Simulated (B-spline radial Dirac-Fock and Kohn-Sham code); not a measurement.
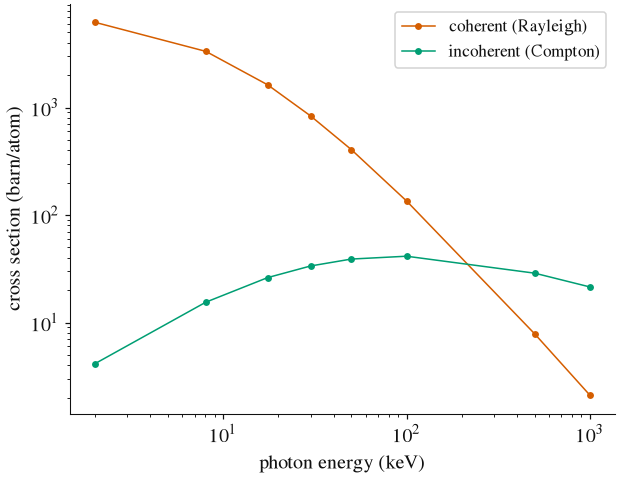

Coherent and incoherent photon scattering cross sections against photon energy, computed at the marked points and joined by straight lines. The figure is for neutral Lr in the configuration [Rn] 5f13 6d1 7s2 7p1, which is not the ground configuration. Level of theory: Thomson × f² and Klein–Nishina × S on Dirac–Fock densities, without anomalous dispersion; calculated with a B-spline radial code.

What are the two cross sections at 17.48 keV?

Coherent 1630 b, incoherent 26.2 b.

Where does Compton scattering overtake Rayleigh scattering?

Between 100 keV and 500 keV.
